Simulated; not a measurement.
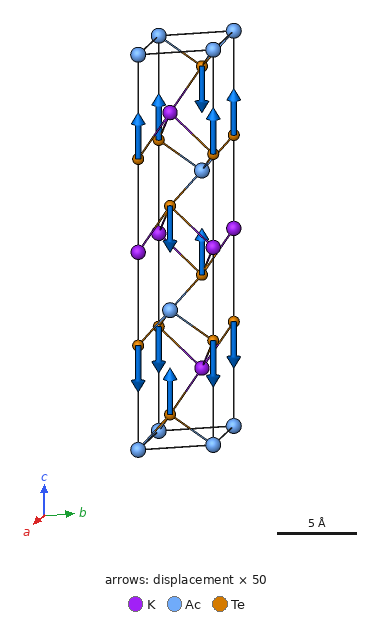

This is a relaxation of crystalline KAcTe$_{2}$ (built on the NaFeO2 type) (coarse preliminary run). The starting structure is drawn; blue arrows show the displacements (the part carried along by the change of the cell is left out), magnified 50 times.

A ball-and-stick model of the conventional cell (3 times the calculation's cell), seen slightly off an axis. Lengths and directions refer to the drawn axes.

Case: volume 44.979 Å^3/atom.

These are results of an electronic-structure code, DFT PBE, scalar-relativistic, plane waves, PAW, not measurements. Set-up: plane-wave cutoff 600 eV; k-point mesh 6 × 6 × 6; occupations gaussian; smearing width 0.05 eV; no spin polarisation; cell relaxed at fixed volume; force threshold 0.04 eV/Å; at most 40 steps.

Atoms of which element are displaced furthest, and by how much?

Answer. Tellurium: up to 0.062 Å, against 0.000 Å for actinium.

Describe the change and its energy.

Answer. The largest moves relative to the cell, 0.062 Å, are those of Te atoms. Ac and K stay in place. The drawn cell changes at constant volume: a = b 4.909 → 4.915 Å (+0.1 %), c 25.858 → 25.795 Å (−0.2 %). Near-neighbour distances that change, for instance: K–Te 3.786 → 3.744 Å, Ac–Te 3.357 → 3.391 Å. The space group stays R-3m (No. 166). Over 1 accepted move (2 points after the start) the energy falls by 3.2 meV per atom. The largest force component goes from 0.23 to 0.035 eV/Å. Pressure: −0.75 GPa at the start and −1.25 GPa at the end. At 1 point the geometry stayed and the basis and grid were re-selected for the new cell (energy shift of less than 0.05 meV per atom at most each time). The run took roughly 120 core-seconds on a shared host.
